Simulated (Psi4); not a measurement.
**Property calculation, with input and output: CoCl2**

CoCl2, multiplicity 4, SMILES [Cl][Co][Cl], computed with HF/STO-6G, UHF (Psi4 1.11).

The geometry comes from this level: GFN2-xTB.

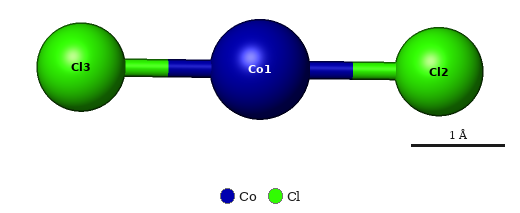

Figure 1. The structure (ball-and-stick view, seen at a tilt; atoms are numbered from 1 in the order of the input). Sticks mark near contacts. Bond lengths as drawn: Cl–Co 1.95 Å.

The input (job.py)
```python
import psi4

psi4.set_memory(1600000000)
psi4.set_num_threads(1)
psi4.core.set_output_file('psi4.out', False)

with open('cl2co.xyz') as f:
    atoms = ''.join(f.readlines()[2:])
geom = psi4.geometry('0 4\n' + atoms + 'symmetry c1')

psi4.set_options({
    'reference': 'uhf',
    'scf_type': 'dfdirj+snlink',
    'guess': 'core',
    'scf_initial_accelerator': 'ediis',
    'maxiter': 60,
})

energy_value, wavefunction = psi4.energy("scf/STO-6G", return_wfn=True)
psi4.oeprop(wavefunction, "MBIS_CHARGES", "MULLIKEN_CHARGES", "MULTIPOLE(3)", "QUADRUPOLE")
print(f'total energy {energy_value:.8f} hartree = {energy_value * 27.211386:.5f} eV')
```

File cl2co.xyz
```
3
Cl2Co
Co     0.000170     0.000100     0.000230
Cl    -0.014970    -0.018740     1.947170
Cl     0.014790     0.018640    -1.947410
```

Run on 1 thread of Intel Xeon (Sapphire Rapids), 64 GiB of memory available, shared host.

Launched with:
```bash
python job.py
```

Log
```
=> Loading Basis Set <=

    Name: STO-6G
    Role: ORBITAL
    Keyword: BASIS

         ---------------------------------------------------------
                                   SCF
                              UHF Reference
                        1 Threads,   1525 MiB Core
         ---------------------------------------------------------

  ==> Geometry <==

    Molecular point group: c1
    Full point group: Cs

    Geometry (in Angstrom), charge = 0, multiplicity = 4:

       Center              X                  Y                   Z               Mass
    ------------   -----------------  -----------------  -----------------  -----------------
         CO          -0.000162897007     0.000189945424    -0.000000000000    58.933194290000
         CL           0.022410896996     1.947149100780     0.000000000000    34.968852682000
         CL          -0.022136365800    -1.947469216819    -0.000000000000    34.968852682000

  Running in c1 symmetry.

  Rotational constants: A = 5697908.68622  B =      0.06356  C =      0.06356 [cm^-1]
  Rotational constants: A = 170819005050.22827  B =   1905.36940  C =   1905.36937 [MHz]
  Nuclear repulsion =  288.713282537867372

  Charge       = 0
  Multiplicity = 4
  Electrons    = 61
  Nalpha       = 32
  Nbeta        = 29

  ==> Algorithm <==

  SCF Algorithm Type is DFDIRJ+SNLINK.
  DIIS enabled.
  MOM disabled.
  Fractional occupation disabled.
  Guess Type is CORE.
  Energy threshold   = 1.00e-06
  Density threshold  = 1.00e-06
  Integral threshold = 1.00e-12

  ==> Primary Basis <==

  Basis Set: STO-6G
    Blend: STO-6G
    Number of shells: 18
    Number of basis functions: 36
    Number of Cartesian functions: 37
    Spherical Harmonics?: true
    Max angular momentum: 2

   => Loading Basis Set <=

    Name: (STO-6G AUX)
    Role: JKFIT
    Keyword: DF_BASIS_SCF

  ==> Integral Setup <==

  ==> CompositeJK: Mix-and-Match J+K Algorithm Combos <==

    J tasked:                  Yes
    J algorithm:           DF-DirJ
    K tasked:                  Yes
    K algorithm:           sn-LinK
    wK tasked:                  No
    Integrals threads:           1
    Memory [MiB]:             1144
    Incremental Fock:           No
    Screening Type:           CSAM

  ==> DF-DirJ: Integral-Direct Density-Fitted J <==

    J Screening Cutoff:      1E-12

  ==> snLinK: GauXC Semi-Numerical Linear Exchange K <==

    K Execution Space: Host (CPU)
    K Grid Radial Points: 70
    K Grid Spherical/Angular Points: 302

    K Screening?:     Yes
    K Ints Cutoff:           1E-11
    K Basis Cutoff:           1E-10

  Minimum eigenvalue in the overlap matrix is 1.5152184345E-01.
  Reciprocal condition number of the overlap matrix is 7.7335458186E-02.
    Using symmetric orthogonalization.

  ==> Pre-Iterations <==

  SCF Guess: Core (One-Electron) Hamiltonian.

   -------------------------------------------------------
    Irrep   Nso     Nmo     Nalpha   Nbeta   Ndocc  Nsocc
   -------------------------------------------------------
     A         36      36      32      29      29       3
   -------------------------------------------------------
    Total      36      36      32      29      29       3
   -------------------------------------------------------

  ==> Iterations <==

                        Total Energy        Delta E     RMS |[F,P]|

   @UHF iter   1: -2281.92125851872061   -2.28192e+03   6.31539e-02 DIIS/EDIIS
   @UHF iter   2: -2281.44628898635756    4.74970e-01   7.04371e-02 DIIS/EDIIS
   @UHF iter   3: -2290.83981197530329   -9.39352e+00   1.28873e-02 DIIS/EDIIS
   @UHF iter   4: -2291.05699092444365   -2.17179e-01   4.20140e-03 DIIS/EDIIS
   @UHF iter   5: -2291.10209482199843   -4.51039e-02   2.49703e-03 DIIS/EDIIS
   @UHF iter   6: -2291.11977897060251   -1.76841e-02   2.01655e-03 DIIS/EDIIS
   @UHF iter   7: -2291.14369216092109   -2.39132e-02   1.32185e-03 DIIS/EDIIS
   @UHF iter   8: -2291.15188955581789   -8.19739e-03   9.24103e-04 DIIS/EDIIS
   @UHF iter   9: -2291.15689473452085   -5.00518e-03   3.38360e-04 DIIS/EDIIS
   @UHF iter  10: -2291.15680249526758    9.22393e-05   2.47212e-04 DIIS/EDIIS
   @UHF iter  11: -2291.15709960354616   -2.97108e-04   6.07162e-05 DIIS
   @UHF iter  12: -2291.15711494466768   -1.53411e-05   1.43887e-05 DIIS
   @UHF iter  13: -2291.15711561650960   -6.71842e-07   2.23541e-06 DIIS
   @UHF iter  14: -2291.15711562915521   -1.26456e-08   8.08858e-07 DIIS
  Energy and wave function converged.

  ==> Post-Iterations <==

   @Spin Contamination Metric:   5.155928184E-01
   @S^2 Expected:                3.750000000E+00
   @S^2 Observed:                4.265592818E+00
   @S   Expected:                1.500000000E+00
   @S   Observed:                1.500000000E+00

    Orbital Energies [Eh]
    ---------------------

    Alpha Occupied:

       1A   -283.504493     2A   -104.902171     3A   -104.902050
       4A    -34.223551     5A    -30.442218     6A    -30.414008
       7A    -30.414007     8A    -10.336854     9A    -10.335775
      10A     -7.850550    11A     -7.849667    12A     -7.848080
      13A     -7.848080    14A     -7.847710    15A     -7.847710
      16A     -4.667006    17A     -3.440648    18A     -3.356419
      19A     -3.356419    20A     -1.053444    21A     -1.019389
      22A     -0.722587    23A     -0.722587    24A     -0.677342
      25A     -0.670991    26A     -0.613338    27A     -0.472079
      28A     -0.461946    29A     -0.457509    30A     -0.457509
      31A     -0.412242    32A     -0.412242

    Alpha Virtual:

      33A      0.158335    34A      0.158335    35A      0.183319
      36A      0.550994

    Beta Occupied:

       1A   -283.504543     2A   -104.903619     3A   -104.903498
       4A    -34.139542     5A    -30.345280     6A    -30.336612
       7A    -30.336612     8A    -10.339153     9A    -10.338082
      10A     -7.857266    11A     -7.856406    12A     -7.848259
      13A     -7.848259    14A     -7.847885    15A     -7.847884
      16A     -4.268727    17A     -2.901879    18A     -2.901878
      19A     -2.878702    20A     -1.050866    21A     -1.027887
      22A     -0.521729    23A     -0.480492    24A     -0.459685
      25A     -0.459685    26A     -0.442432    27A     -0.425513
      28A     -0.425512    29A     -0.243255

    Beta Virtual:

      30A      0.123660    31A      0.123660    32A      0.488460
      33A      0.522979    34A      0.547950    35A      0.547950
      36A      0.604711

    Final Occupation by Irrep:
              A
    DOCC [    29 ]
    SOCC [     3 ]
    NA   [    32 ]
    NB   [    29 ]

  @UHF Final Energy: -2291.15711562915521

   => Energetics <=

    Nuclear Repulsion Energy =            288.7132825378673715
    One-Electron Energy =               -3745.4586544273179243
    Two-Electron Energy =                1165.5882562602951111
    Total Energy =                      -2291.1571156291552143

  UHF NO Occupations:
  HONO-2 :   30  A 1.0000000
  HONO-1 :   31  A 1.0000000
  HONO-0 :   32  A 1.0000000
  LUNO+0 :   33  A 0.3011746
  LUNO+1 :   34  A 0.0008265
  LUNO+2 :   35  A 0.0005746
  LUNO+3 :   36  A 0.0005745

Computation Completed

Properties will be evaluated at   0.000000,   0.000000,   0.000000 [a0]

Properties computed using the SCF density matrix

 Multipole Moments:

 ------------------------------------------------------------------------------------
     Multipole            Electronic (a.u.)      Nuclear  (a.u.)        Total (a.u.)
 ------------------------------------------------------------------------------------

 L = 1.  Multiply by 2.5417464519 to convert [e a0] to [Debye]
 Dipole X            :         -0.0002867            0.0005080            0.0002213
 Dipole Y            :          0.0012322           -0.0005923            0.0006399
 Dipole Z            :          0.0000000            0.0000000            0.0000000
 Magnitude           :                                                    0.0006771

 ------------------------------------------------------------------------------------

	total time  =         49 seconds =       0.82 minutes

Properties will be evaluated at   0.000000,   0.000000,   0.000000 [a0]
OEProp: No title given, name of density matrix used for the following properties is 'SCF alpha density'

 Multipole Moments:

 ------------------------------------------------------------------------------------
     Multipole            Electronic (a.u.)      Nuclear  (a.u.)        Total (a.u.)
 ------------------------------------------------------------------------------------

 L = 1.  Multiply by 2.5417464519 to convert [e a0] to [Debye]
 Dipole X            :         -0.0002867            0.0005080            0.0002213
 Dipole Y            :          0.0012322           -0.0005923            0.0006399
 Dipole Z            :          0.0000000            0.0000000            0.0000000
 Magnitude           :                                                    0.0006771

 L = 2.  Multiply by 1.3450342976 to convert [e a0^2] to [Debye ang]
 Quadrupole XX       :        -28.5284792            0.0602412          -28.4682380
 Quadrupole XY       :         -5.3833623            5.2662579           -0.1171044
 Quadrupole XZ       :         -0.0000000            0.0000000           -0.0000000
 Quadrupole YY       :       -499.1167717          460.4118264          -38.7049453
 Quadrupole YZ       :          0.0000000            0.0000000            0.0000000
 Quadrupole ZZ       :        -28.4668957            0.0000000          -28.4668957
 Traceless XX        :        156.8422363         -153.4304480            3.4117883
 Traceless YY        :       -313.7460562          306.9211372           -6.8249190
 Traceless ZZ        :        156.9038199         -153.4906892            3.4131307

 L = 3.  Multiply by 0.7117614979 to convert [e a0^3] to [Debye ang^2]
 Octupole XXX        :          0.0014937            0.0000469            0.0015406
 Octupole XXY        :         -0.0011475            0.0027139            0.0015664
 Octupole XXZ        :         -0.0000000            0.0000000           -0.0000000
 Octupole XYY        :         -0.1193142            0.1162425           -0.0030717
 Octupole XYZ        :         -0.0000000            0.0000000           -0.0000000
 Octupole XZZ        :          0.0005204            0.0000000            0.0005204
 Octupole YYY        :          0.4321941           -0.4177765            0.0144176
 Octupole YYZ        :          0.0000000            0.0000000            0.0000000
 Octupole YZZ        :          0.0016498            0.0000000            0.0016498
 Octupole ZZZ        :          0.0000000            0.0000000            0.0000000

 ------------------------------------------------------------------------------------

 Multipole Moments:

 ------------------------------------------------------------------------------------
     Multipole            Electronic (a.u.)      Nuclear  (a.u.)        Total (a.u.)
 ------------------------------------------------------------------------------------

 L = 1.  Multiply by 2.5417464519 to convert [e a0] to [Debye]
 Dipole X            :         -0.0002867            0.0005080            0.0002213
 Dipole Y            :          0.0012322           -0.0005923            0.0006399
 Dipole Z            :          0.0000000            0.0000000            0.0000000
 Magnitude           :                                                    0.0006771

 L = 2.  Multiply by 1.3450342976 to convert [e a0^2] to [Debye ang]
 Quadrupole XX       :        -28.5284792            0.0602412          -28.4682380
 Quadrupole XY       :         -5.3833623            5.2662579           -0.1171044
 Quadrupole XZ       :         -0.0000000            0.0000000           -0.0000000
 Quadrupole YY       :       -499.1167717          460.4118264          -38.7049453
 Quadrupole YZ       :          0.0000000            0.0000000            0.0000000
 Quadrupole ZZ       :        -28.4668957            0.0000000          -28.4668957
 Traceless XX        :        156.8422363         -153.4304480            3.4117883
 Traceless YY        :       -313.7460562          306.9211372           -6.8249190
 Traceless ZZ        :        156.9038199         -153.4906892            3.4131307

 ------------------------------------------------------------------------------------
  Mulliken Charges: (a.u.)
   Center  Symbol    Alpha    Beta     Spin     Total
       1    CO    14.66617 11.52133  3.14484  0.81250
       2    CL     8.66697  8.73934 -0.07237 -0.40631
       3    CL     8.66686  8.73933 -0.07247 -0.40618

   Total alpha = 32.00000, Total beta = 29.00000, Total charge =  0.00000

  ==> Computing MBIS Charges <==

  Electron Count from Grid (Expected Number): 61.00001 (61.00000)
  Difference:  0.00001

  MBIS Charges: (a.u.)
   Center  Symbol  Z      Pop.       Charge
      1      CO   27   25.865158    1.134842
      2      CL   17   17.567410   -0.567410
      3      CL   17   17.567439   -0.567439

  MBIS Dipoles: [e a0]
   Center  Symbol  Z        X           Y           Z
      1      CO   27    0.000582   -0.000108    0.000000
      2      CL   17    0.003660    0.307563   -0.000000
      3      CL   17   -0.003378   -0.307669    0.000000

  MBIS Quadrupoles: [e a0^2]
   Center  Symbol  Z      XX        XY        XZ        YY        YZ        ZZ
      1      CO   27   -9.2140    0.0065   -0.0000   -8.6416    0.0000   -9.2141
      2      CL   17   -9.6266   -0.0001   -0.0000   -9.6119   -0.0000   -9.6266
      3      CL   17   -9.6262    0.0004   -0.0000   -9.6119   -0.0000   -9.6262

  MBIS Octupoles: [e a0^3]
   Center  Symbol  Z      XXX       XXY       XXZ       XYY       XYZ       XZZ       YYY       YYZ       YZZ       ZZZ
      1      CO   27    0.0050   -0.0001   -0.0000    0.0004    0.0000    0.0017    0.0003    0.0000   -0.0001    0.0000
      2      CL   17    0.0625    1.7764   -0.0000   -0.0032    0.0000    0.0208    3.2291   -0.0000    1.7767   -0.0000
      3      CL   17   -0.0594   -1.7757    0.0000    0.0042   -0.0000   -0.0198   -3.2295    0.0000   -1.7760    0.0000

  MBIS Radial Moments:
   Center  Symbol  Z      [a0^2]      [a0^3]      [a0^4]
      1      CO   27   27.069704   65.541950   218.180506
      2      CL   17   28.865130   65.595578   178.326715
      3      CL   17   28.864269   65.590761   178.303766

  MBIS Valence Widths: [a0]
   Center  Symbol  Z     Width
      1      CO   27    0.782446
      2      CL   17    0.518744
      3      CL   17    0.518737

  MBIS Valence Charges: (a.u.)
   Center  Symbol  Z     Charge
      1      CO   27   -2.121770
      2      CL   17   -9.074637
      3      CL   17   -9.074754
```

Standard output
```
total energy -2291.15711563 hartree = -62345.56066 eV
```

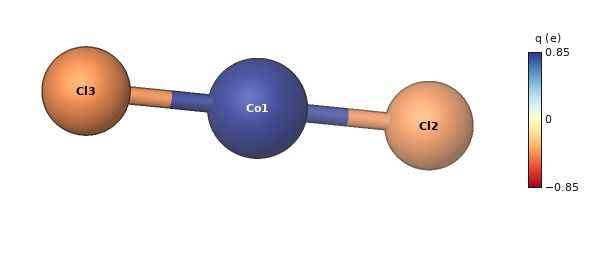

Figure 2. Mulliken charges, as the colour of each atom (ball-and-stick view, seen at a tilt; atoms are numbered from 1 in the order of the input). By element: Co +0.81 and Cl −0.41 e.

Summary

| quantity | value |
| --- | --- |
| outcome | converged |
| total energy | −2291.157116 hartree |
| basis functions | 36 |
| ⟨S²⟩ | 4.266 |
| dipole moment | 0.00 D |
| wall time | 52 s |
| peak memory | 0.21 GiB |

Remarks

Settings noted for this run: guess set to core; scf_initial_accelerator set to ediis; scf_type set to dfdirj+snlink (from pk). Also noted for this run: spin contaminated. ⟨S²⟩ is 4.27 against 3.75 for a pure state: the solution is spin-contaminated.
